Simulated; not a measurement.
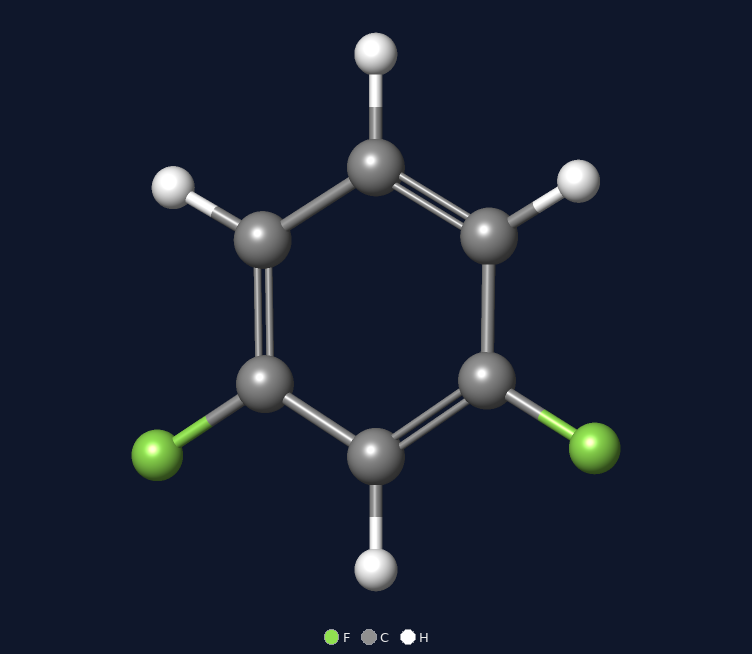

Simulated data, not a measurement (program: the program).

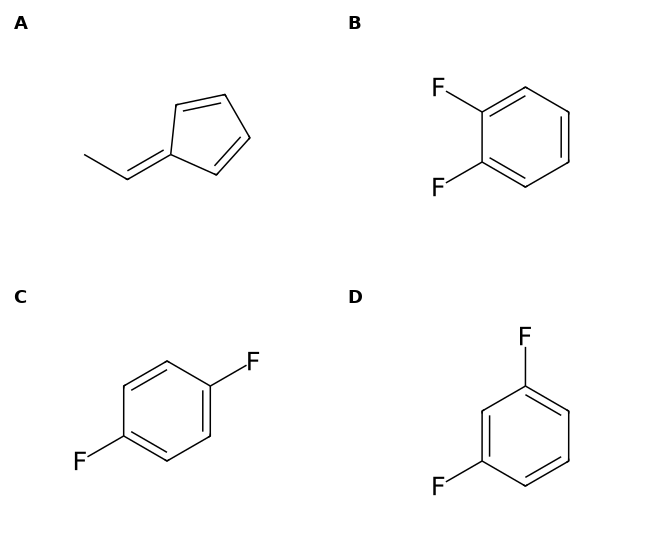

**The first picture shows one of the molecules drawn in the second. Which?**

D, `Fc1cccc(F)c1`.

Time and hardware: 4 timed runs behind this took 10 to 14 s of wall time each, on 2 threads of AMD EPYC 7R13, plus one NVIDIA H100 GPU for one of the runs. Shared hosts and GPUs; development build.
